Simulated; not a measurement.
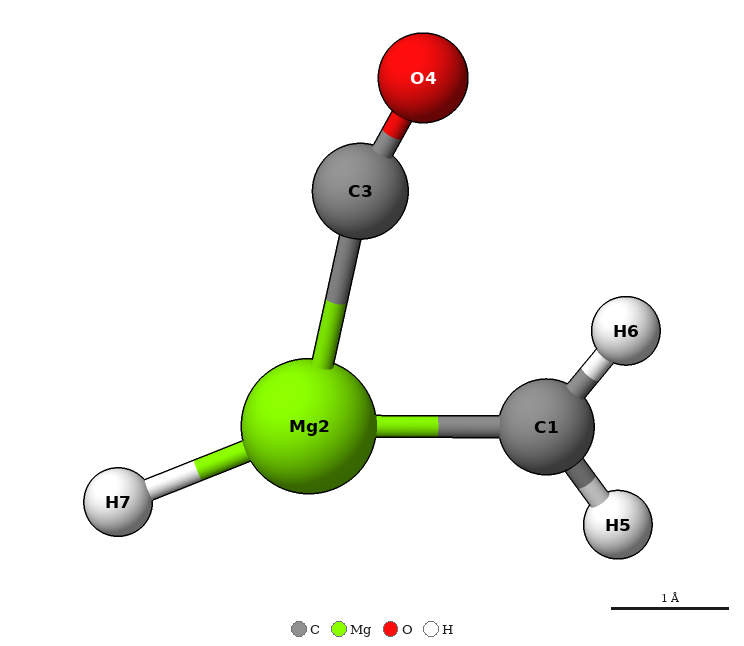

Atoms carry their numbers in the input. The species has charge −1 and is a spin singlet. Computed geometry: PBE-D4/def2-SVPD optimisation. No frequency run is at hand to confirm it as a minimum.

**How are the neighbours of atom 1 arranged?**

C1 has 3 neighbours (Mg2 at 2.05, H5 at 1.12, H6 at 1.11 Å); the arrangement is trigonal planar.

**Which bond is the longest?**

Mg2–C3, 2.217 Å.

The run behind this (7 atoms in its input) took 36 s (wall time) on 2 threads of Arm Neoverse V2. The host was shared, and the program was a development build.
